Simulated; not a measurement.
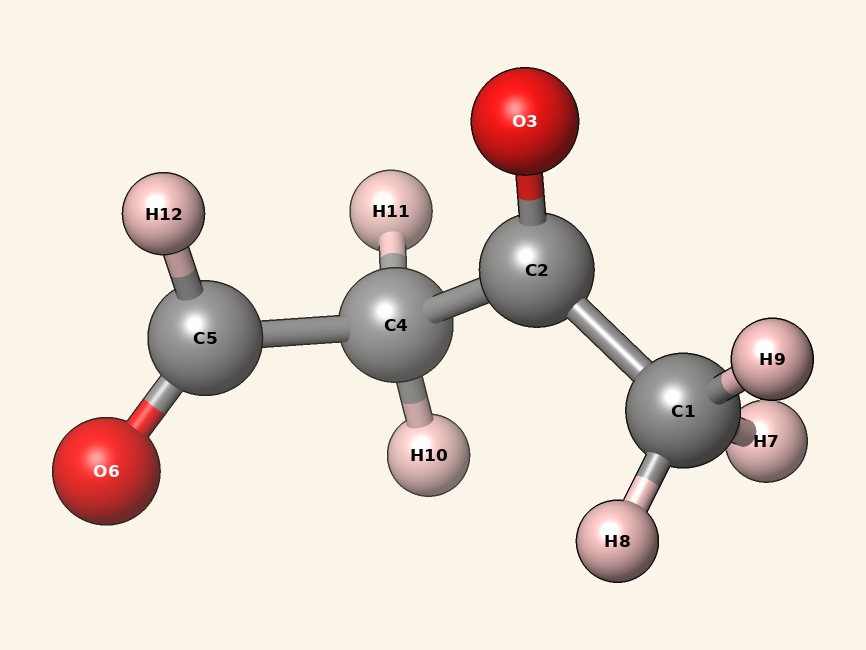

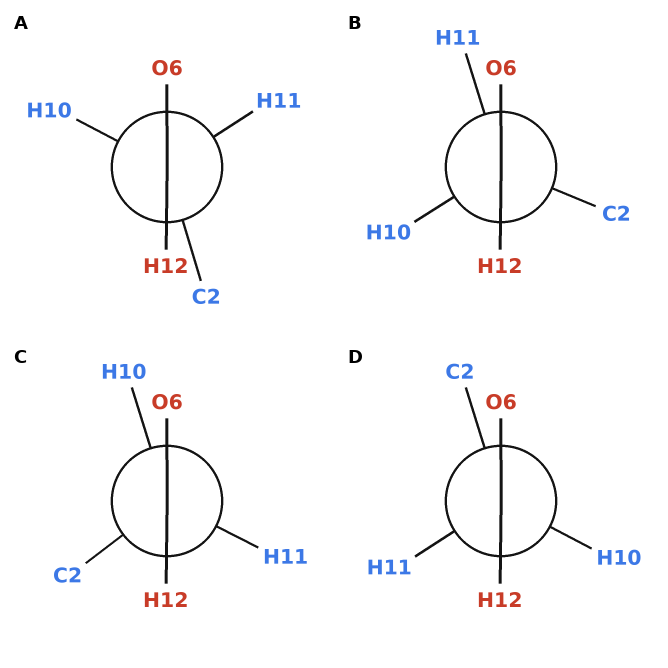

Atoms fade into the background with distance from the viewer. Bonds that would overlap in a projection are set slightly apart. The geometry was computed by an optimisation with PBE0-D4/def2-TZVP.

Which Newman projection shows the view along C5–C4, with C5 in front?

Answer. C. The torsion angle O6–C5–C4–C2 is −128°, anticlinal.

Time and hardware: a run of the PBE0-D4/def2-TZVP relaxation behind this (12 atoms in its input) took 37 s (wall time) on 4 threads of Intel Xeon 6975P-C. The host was shared, and the program was a development build.
